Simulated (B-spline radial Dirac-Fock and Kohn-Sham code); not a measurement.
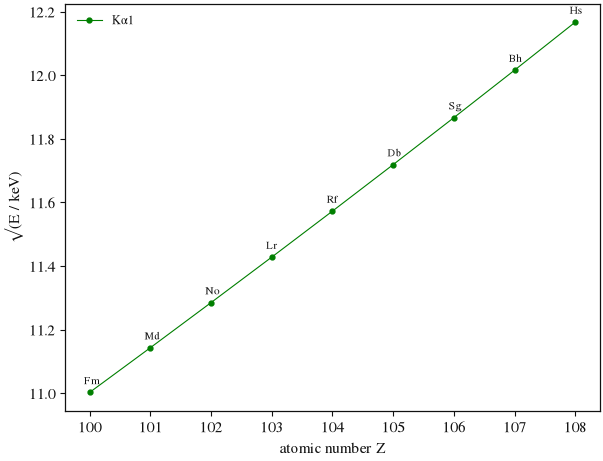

Figure. A Moseley plot: square roots of X-ray line energies of free neutral atoms against atomic number. It refers to Fm, Md, No, Lr, Rf, Db, Sg, Bh and Hs. The calculation used Dirac–Fock ΔSCF (average of configuration, Fermi nucleus, Breit and QED terms, no correlation) (a B-spline radial code).

Describe what the figure shows.

Kα1 runs from 121.1 keV (Fm) to 148.0 keV (Hs), and its square root rises by 0.146 √keV a unit of Z on average. The non-relativistic hydrogen-like slope for Kα1 is 0.101 √keV.
